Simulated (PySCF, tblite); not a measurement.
**C₃H₄N₂Se₂Si: geometry, infrared bands and NMR shifts**

Aim: predict the infrared bands and NMR shifts of C₃H₄N₂Se₂Si (`N#CC[Se][Se][SiH2]C#N`).

Programs: tblite 0.8.0 and PySCF 2.14.0, with density-fitted response routines of our own. Each step states its level of theory. These are calculated values for one molecule in the gas phase, unless marked as measured. Atoms are numbered from 0 throughout.

### 1 Starting geometry

12 atoms, charge 0, multiplicity 1; geometry from: force field or distance geometry start.

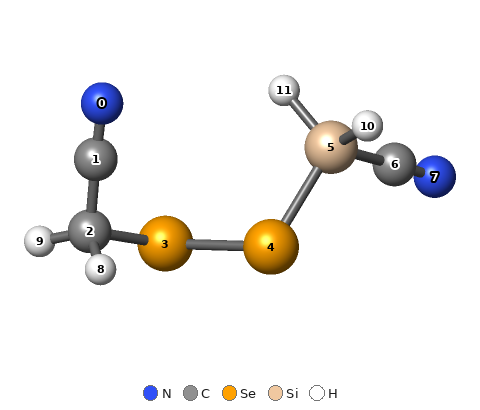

The starting geometry (nitrogen blue, carbon grey, selenium orange, silicon light orange, hydrogen white), atoms numbered.

### 2 Geometry optimisation with GFN2-xTB

What the job is given:

```
{"job": {"kind": "relax", "xc": "GFN2-xTB", "basis": "xTB"}, "charge": 0, "multiplicity": 1}
N     -2.616400     1.493500    -0.237900
C     -2.601500     0.415600     0.119200
C     -2.541600    -0.978400     0.576000
Se    -0.763900    -1.629400     0.109200
Se     0.753800    -0.513900     1.576700
Si     1.993400     0.881100     0.256900
C      3.562500     0.079900    -0.245600
N      4.560900    -0.449500    -0.548800
H     -2.594000    -1.019200     1.693900
H     -3.281700    -1.631700     0.084100
H      2.262600     2.068500     1.082700
H      1.267100     1.282800    -0.962900
```

Launch:

```console
OMP_NUM_THREADS=1 python probes_run.py task.json out
```

One launch serves the whole session: the jobs run in the order shown.

Standard output:

```text
step      E/eV     max force
  0    -607.63558    3.657
  1    -607.35453   11.337
  2    -607.77986    1.291
  3    -607.75641    4.222
  4    -607.82170    0.374
  5    -607.83373    0.285
  6    -607.84550    0.377
  7    -607.84896    0.229
  8    -607.85342    0.238
  9    -607.85737    0.341
 10    -607.86204    0.283
 11    -607.86481    0.142
 12    -607.86634    0.133
 13    -607.86748    0.131
 14    -607.86870    0.137
 15    -607.86994    0.125
 16    -607.87128    0.149
 17    -607.87276    0.129
 18    -607.87415    0.144
 19    -607.87520    0.119
 20    -607.87597    0.094
 21    -607.87677    0.111
 22    -607.87796    0.146
 23    -607.87945    0.145
 24    -607.88080    0.090
 25    -607.88182    0.089
 26    -607.88285    0.137
 27    -607.88419    0.176
 28    -607.88577    0.148
 29    -607.88718    0.109
 30    -607.88822    0.090
 31    -607.88914    0.120
 32    -607.89027    0.123
 33    -607.89165    0.132
 34    -607.89307    0.135
 35    -607.89437    0.115
 36    -607.89555    0.134
 37    -607.89659    0.109
 38    -607.89750    0.101
 39    -607.89828    0.078
 40    -607.89893    0.070
 41    -607.89957    0.070
 42    -607.90037    0.091
 43    -607.90147    0.115
 44    -607.90303    0.151
 45    -607.90515    0.185
 46    -607.90785    0.166
 47    -607.91112    0.159
 48    -607.91495    0.224
 49    -607.91891    0.258
 50    -607.92216    0.260
 51    -607.92377    0.141
 52    -607.92290    0.544
 53    -607.92500    0.076
 54    -607.92534    0.060
 55    -607.92642    0.077
 56    -607.92694    0.103
 57    -607.92763    0.059
 58    -607.92803    0.083
 59    -607.92838    0.060
 60    -607.92874    0.070
 61    -607.92901    0.044
 62    -607.92914    0.032
 63    -607.92923    0.034
 64    -607.92935    0.033
 65    -607.92952    0.042
 66    -607.92971    0.036
 67    -607.92984    0.032
 68    -607.92993    0.027
 69    -607.93002    0.034
 70    -607.93014    0.035
 71    -607.93023    0.042
 72    -607.93029    0.045
 73    -607.93033    0.034
 74    -607.93037    0.022
 75    -607.93041    0.018
 76    -607.93043    0.028
 77    -607.93046    0.030
 78    -607.93049    0.023
 79    -607.93054    0.026
 80    -607.93059    0.024
 81    -607.93063    0.035
 82    -607.93067    0.031
 83    -607.93069    0.018
 84    -607.93070    0.010
```

Step by step: (not every step is listed) (the energy doesn't fall at every step)

```
step  energy from step 0 (eV)  largest force (eV/Å)
   0                   0.0000                3.6572
   1                   0.2811               11.3368
   2                  -0.1443                1.2910
   3                  -0.1208                4.2216
   4                  -0.1861                0.3738
   5                  -0.1981                0.2845
   6                  -0.2099                0.3769
   7                  -0.2134                0.2290
   8                  -0.2178                0.2377
  15                  -0.2344                0.1249
  22                  -0.2424                0.1457
  29                  -0.2516                0.1091
  36                  -0.2600                0.1339
  43                  -0.2659                0.1150
  50                  -0.2866                0.2602
  57                  -0.2921                0.0589
  64                  -0.2938                0.0326
  71                  -0.2947                0.0421
  78                  -0.2949                0.0232
  79                  -0.2950                0.0260
  80                  -0.2950                0.0241
  81                  -0.2950                0.0355
  82                  -0.2951                0.0313
  83                  -0.2951                0.0175
  84                  -0.2951                0.0099
```

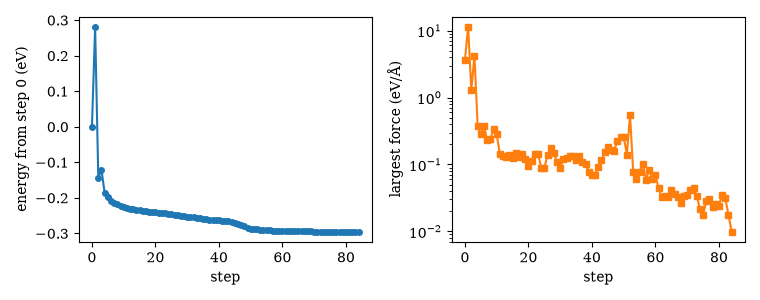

Energy and force, step by step.

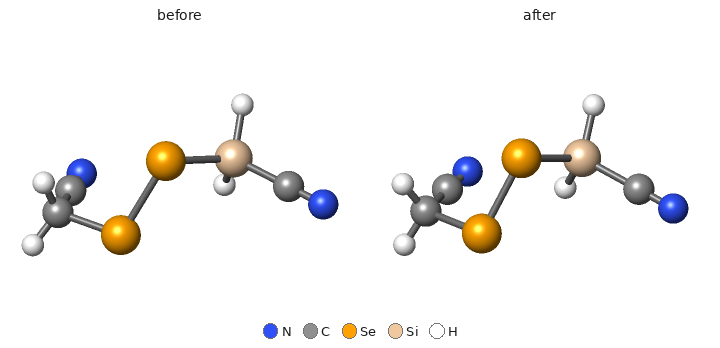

The geometry before (left) and after (right).

Close pairs (by a distance rule), those that changed most:

```
   bond  before (Å)  after (Å)  change (Å)
Se3–Se4       2.388      2.298      -0.090
 C2–Se3       1.950      2.019      +0.069
Se4–Si5       2.286      2.332      +0.046
  C1–C2       1.468      1.425      -0.043
 Si5–C6       1.832      1.871      +0.039
  C2–H8       1.120      1.092      -0.028
  C6–N7       1.170      1.145      -0.025
Si5–H11       1.475      1.455      -0.020
```

The end geometry stands in the next job.

### 3 Harmonic vibrations with GFN2-xTB

What the job is given:

```
{"job": {"kind": "ir", "xc": "GFN2-xTB", "basis": "xTB"}, "charge": 0, "multiplicity": 1}
N     -1.879638     1.495549    -0.252812
C     -2.134973     0.434169     0.092315
C     -2.341526    -0.903838     0.536354
Se    -0.591164    -1.898761     0.389735
Se     0.713538    -0.609716     1.773741
Si     1.669207     0.912088     0.287451
C      3.247204     0.129585    -0.343685
N      4.208211    -0.365420    -0.721627
H     -2.665216    -0.929914     1.578685
H     -3.045615    -1.437168    -0.103594
H      2.030223     2.051054     1.120493
H      0.790946     1.121686    -0.853643
```

Standard output:

```text
mode    cm-1     km/mol
  1     -16.7      3.70
  2      36.5      7.32
  3      53.5      2.92
  4      83.0      4.69
  5      94.5      3.63
  6     115.7      4.39
  7     158.3      5.12
  8     250.7      6.16
  9     262.5      1.00
 10     295.6     11.23
 11     352.9     15.95
 12     368.1      1.26
 13     409.2      4.07
 14     444.9     39.47
 15     566.7      4.54
 16     569.0     38.54
 17     616.9     16.40
 18     670.2    444.63
 19     688.1    147.21
 20     763.9     23.08
 21     997.0      5.92
 22    1039.4      3.71
 23    1112.4      6.20
 24    1358.6     15.75
 25    2312.4    120.89
 26    2336.1    186.24
 27    2342.5     32.06
 28    2383.9    165.59
 29    2955.9      1.08
 30    2972.2      0.60
```

Which atoms move in the most intense modes:

| cm⁻¹ | km/mol | atoms |
| --- | --- | --- |
| 445 | 39.5 | H11 32 %, H10 31 %, Si5 18 %, C6 17 % |
| 569 | 38.5 | C2 34 %, C1 21 %, H10 16 %, H11 13 % |
| 670 | 444.6 | H10 43 %, H11 36 %, Si5 15 % |
| 688 | 147.2 | H11 45 %, H10 40 %, Si5 12 % |
| 2312 | 120.9 | H10 79 %, H11 19 % |
| 2336 | 186.2 | H11 77 %, H10 18 % |
| 2342 | 32.1 | C6 57 %, N7 42 % |
| 2384 | 165.6 | C1 60 %, N0 39 % |

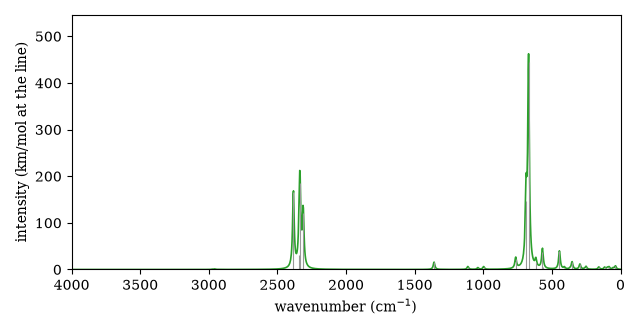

The infrared spectrum from these modes, unscaled. Lines are broadened to a width of 14 cm⁻¹ (Lorentzian).

### 4 NMR shieldings: PBE0/pcSseg-1

The job, as its differences from that of step 3:

```diff
@@ -1,2 +1,2 @@
-{"job": {"kind": "ir", "xc": "GFN2-xTB", "basis": "xTB"}, "charge": 0, "multiplicity": 1}
+{"job": {"kind": "nmr", "xc": "PBE0", "basis": "pcSseg-1"}, "charge": 0, "multiplicity": 1}
 N     -1.879638     1.495549    -0.252812
```

With the program's defaults for keys left out, this is: GIAO PBE0/pcSseg-1 NMR shielding, non-relativistic, gas phase.

Standard output:

```text
coarse grid: 56744 points
cycle   1  E = -5317.2356874247  dE = -1.095e+00  |g| = 1.075e+00  |ddm| = 3.738e+00
cycle   2  E = -5316.9883341845  dE =  2.474e-01  |g| = 1.310e+00  |ddm| = 1.360e+00
cycle   3  E = -5317.2498088835  dE = -2.615e-01  |g| = 6.246e-01  |ddm| = 1.196e+00
cycle   4  E = -5317.3308893391  dE = -8.108e-02  |g| = 7.798e-02  |ddm| = 3.598e-01
cycle   5  E = -5317.3315023098  dE = -6.130e-04  |g| = 2.155e-02  |ddm| = 7.641e-02
cycle   6  E = -5317.3315779969  dE = -7.569e-05  |g| = 1.220e-02  |ddm| = 2.871e-02
cycle   7  E = -5317.3316073549  dE = -2.936e-05  |g| = 4.336e-03  |ddm| = 9.760e-03
cycle   8  E = -5317.3316117023  dE = -4.347e-06  |g| = 8.292e-04  |ddm| = 3.990e-03
final grid: 115176 points
cycle   9  E = -5317.3315625644  dE =  2.434e-07  |g| = 1.385e-03  |ddm| = 2.109e-03
cycle  10  E = -5317.3315611762  dE =  1.388e-06  |g| = 2.884e-03  |ddm| = 2.717e-03
cycle  11  E = -5317.3315629757  dE = -1.800e-06  |g| = 3.788e-04  |ddm| = 1.734e-03
cycle  12  E = -5317.3315630118  dE = -3.609e-08  |g| = 4.638e-05  |ddm| = 3.397e-04
cycle  13  E = -5317.3315630123  dE = -4.657e-10  |g| = 7.049e-06  |ddm| = 5.312e-05
converged SCF energy = -5317.3315630123

GIAO shielding tensors (ppm)
atom      isotropic    diamagn.    paramagn.     s11        s22        s33       span
  0 N      -38.760     339.072    -377.832   -206.802   -190.393    280.916    487.718
  1 C       63.882     263.745    -199.863    -54.766    -41.595    288.008    342.774
  2 C      162.731     252.004     -89.273    140.104    164.637    183.452     43.348
  3 Se    1319.528    2999.147   -1679.619    957.033   1220.986   1780.565    823.532
  4 Se    1776.373    3000.863   -1224.490   1488.908   1614.161   2226.049    737.141
  5 Si     394.222     878.464    -484.243    345.101    390.579    446.985    101.885
  6 C       63.428     262.301    -198.872    -54.849    -44.026    289.160    344.009
  7 N     -100.257     336.871    -437.128   -298.800   -286.854    284.884    583.684
  8 H       28.393      28.335       0.058     22.713     26.638     35.828     13.115
  9 H       28.990      28.079       0.911     22.565     25.862     38.543     15.979
 10 H       26.351      27.245      -0.894     21.804     24.285     32.964     11.161
 11 H       25.994      29.882      -3.888     20.347     27.059     30.577     10.230
```

It took 77 s on 1 thread of Arm Neoverse N1, shared host; peak memory 0.95 GiB.

The references, computed at this level on geometries of the same kind, shield at (ppm): 1H TMS 31.72, 13C TMS 186.9, 29Si TMS 349.2, 15N NH3 267.7, 77Se Me2Se 1758. Their shielding less the atom's gives the shift. The references are single molecules in the gas phase, so shifts against H2O, NH3, PH3, H3PO4 or CFCl3 are not on the usual liquid scales and can be off by tens of ppm. Atoms listed in one row are averaged.

```csv
atoms,environment,σ (ppm),δ (ppm)
C6,nitrile carbon,63.4,123.5
C1,nitrile carbon,63.9,123.0
C2,"sp3 CH2 bonded to Se, α to a nitrile",162.7,24.2
"H10, H11","hydrogen on a silicon bonded to C, Se",26.17,5.54
"H8, H9","hydrogen on an sp3 CH2 bonded to Se, α to a nitrile",28.69,3.03
N7,nitrile nitrogen,-100.3,368.0
N0,nitrile nitrogen,-38.8,306.5
Se3,"selenium bonded to C, Se",1320,439
Se4,"selenium bonded to Se, Si",1776,-18
Si5,"silicon bonded to C, Se, 2 H",394.2,-45.1
```

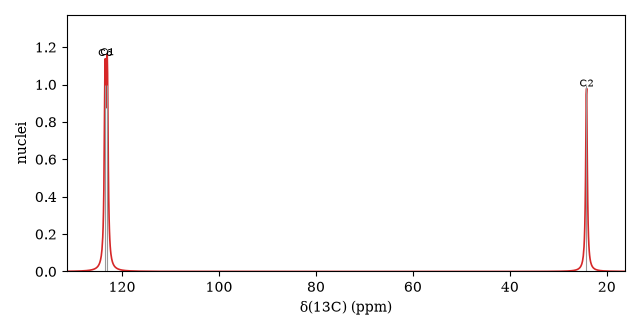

13C lines at the computed shifts, without couplings. Lines are broadened to a width of 0.40 ppm (Lorentzian).

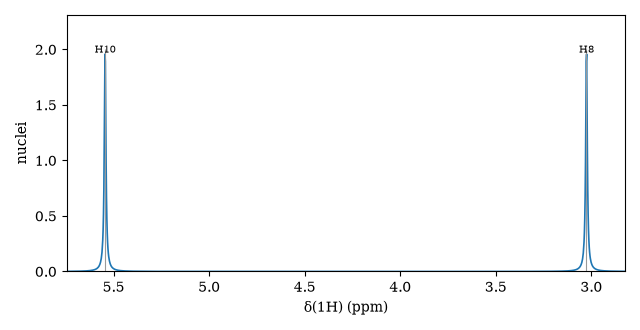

1H lines at the computed shifts, without couplings. Lines are broadened to a width of 0.01 ppm (Lorentzian).

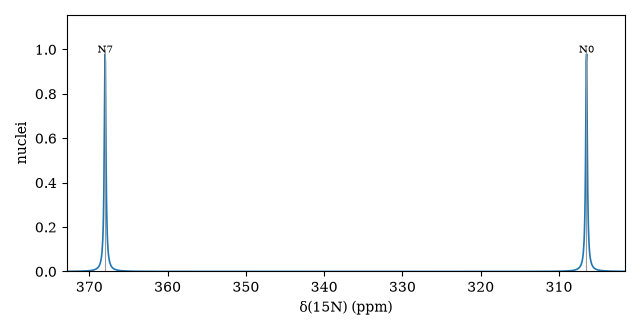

15N lines at the computed shifts, without couplings. Lines are broadened to a width of 0.25 ppm (Lorentzian).

Charges from the same density, by scheme (e):

```
atoms  Mulliken    IAO  Hirshfeld  ESP fit
   N0     -0.26  -0.25      -0.21    -0.45
   C1      0.10   0.14       0.07     0.41
   C2     -0.25  -0.41      -0.07    -0.51
  Se3     -0.02   0.11       0.08     0.02
  Se4     -0.30  -0.14      -0.03    -0.11
  Si5      0.73   0.64       0.34     0.39
   C6     -0.19  -0.16      -0.04     0.15
   N7     -0.19  -0.18      -0.19    -0.37
```

Hirshfeld charges:

| atom | value (e) |
| --- | --- |
| N0 | -0.21 |
| C1 | 0.07 |
| C2 | -0.07 |
| Se3 | 0.08 |
| Se4 | -0.03 |
| Si5 | 0.34 |
| C6 | -0.04 |
| N7 | -0.19 |
| H8 | 0.07 |
| H9 | 0.08 |
| H10 | -0.05 |
| H11 | -0.05 |

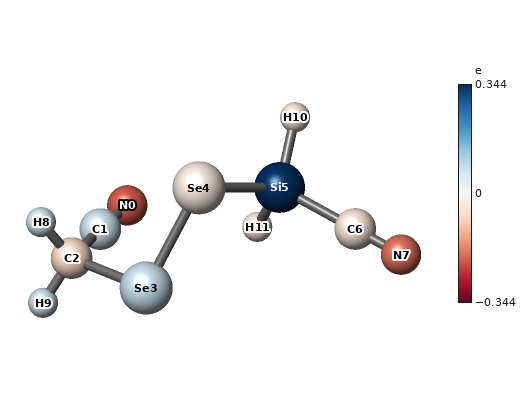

Hirshfeld charges, as colours on the atoms.

Mayer bond orders: N0–C1 2.99, C1–C2 1.00, C2–Se3 0.96, Se3–Se4 1.13, Se4–Si5 0.86, Si5–C6 0.82, C6–N7 2.92.

### 5 Outcome

```
                                                              quantity                   value
                             strongest single infrared mode (GFN2-xTB)    670 cm⁻¹, 445 km/mol
                                          zero-point energy (GFN2-xTB)           38.0 kcal/mol
                                13C shifts against TMS (PBE0/pcSseg-1)  123.5, 123.0, 24.2 ppm
1H shifts against TMS (PBE0/pcSseg-1, means over atoms taken as alike)          5.54, 3.03 ppm
                                15N shifts against NH3 (PBE0/pcSseg-1)        368.0, 306.5 ppm
                             77Se shifts against Me2Se (PBE0/pcSseg-1)            439, -18 ppm
                               29Si shifts against TMS (PBE0/pcSseg-1)               -45.1 ppm
```

What this shows: Relaxing lowered the energy by 0.295 eV in 84 steps; the close pair that moved most is Se3–Se4, from 2.388 to 2.298 Å. The lowest mode is slightly imaginary (17i cm⁻¹), a soft motion within the noise of the Hessian, so the minimum is not strictly shown. The strongest single mode, at 670 cm⁻¹, moves mainly H10 and H11. GFN2-xTB is a fitted tight-binding method: band positions and strengths are rough. Its intensities can rank the bands wrongly. At PBE0/pcSseg-1: The widest tensor belongs to Se3: span 824 ppm, with a paramagnetic part of -1680 ppm. Spin-orbit coupling is left out, which matters for shieldings and couplings at and beside the heavy atoms.
